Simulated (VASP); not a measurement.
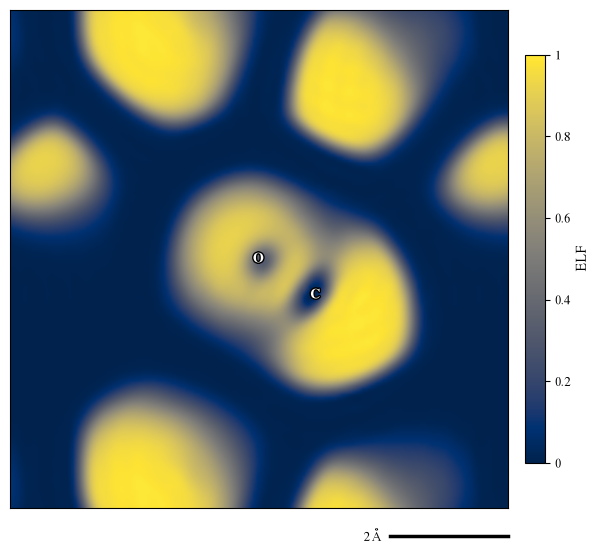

Figure 1: CO (amorphous cell). ELF on the (010) plane of the calculation cell.

Not relaxed (largest force 1.0 eV/Å).

All numbers below come from VASP Kohn-Sham DFT of a periodic cell, PBE with D3(BJ), VASP PAW PBE potentials, recommended (VASP).

Core electrons are frozen (PAW), and the valence fields are smoothed inside the atomic spheres.

Describe what can be read from this map.

Answer. The section cuts through O and C sites.
Atoms just off the plane (C, 0.5 Å away) can leave unmarked features too.
C–O (1.14 Å): the ELF peaks at about 0.85 between the atoms (inside overlapping PAW spheres, so only a guide); a short, multiple covalent bond.
The ELF also peaks beside O, away from the bonds: lone-pair regions.

Does the calculation give a band gap?

Answer. It is gapped, with a Kohn–Sham gap of 6.1 eV at the Γ point, the only k-point used.

The PBE+D3(BJ) single point behind this (16 atoms in its input) took 32 s (wall time) on one MPI rank of Intel Xeon 6975P-C (Granite Rapids). The command was `mpirun -np 1 vasp_gam > vasp.out`. The host was shared with other jobs.
